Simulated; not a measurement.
# The band structure of blue phosphorene monolayer

Blue phosphorene monolayer; a = 3.254 Å in the plane. The plot shows bands calculated with the PBE functional (a plane-wave cutoff of 420 eV and 18 × 18 × 1 k-points). Zero is the top of the valence band.

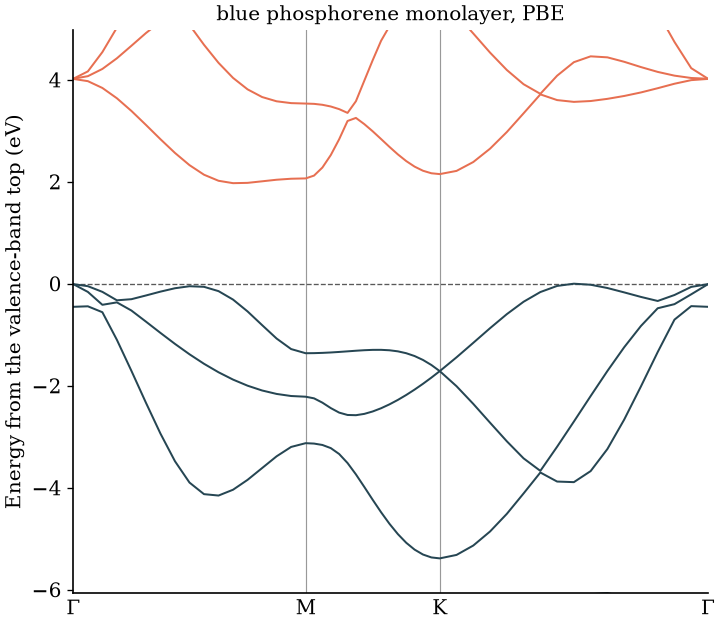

On the lines shown, the highest filled state is between Γ and K (about 50 % of the way from Γ), the lowest empty one between M and Γ (about 31 % of the way from M). The gap between them is 1.97 eV and indirect; the smallest vertical gap is 2.16 eV, between M and Γ (about 38 % of the way from M). The uppermost set of filled bands, three in number, spans 5.4 eV on these lines. Gaps from PBE tend to fall short of measured ones, often by a third or more.

Run time: 4.7 s on 2 threads of Arm Neoverse V2, shared host (SCF, bands and DOS, PBE-D3(BJ), P, 2 atoms, k-mesh 18×18×1, cutoff 420 eV).
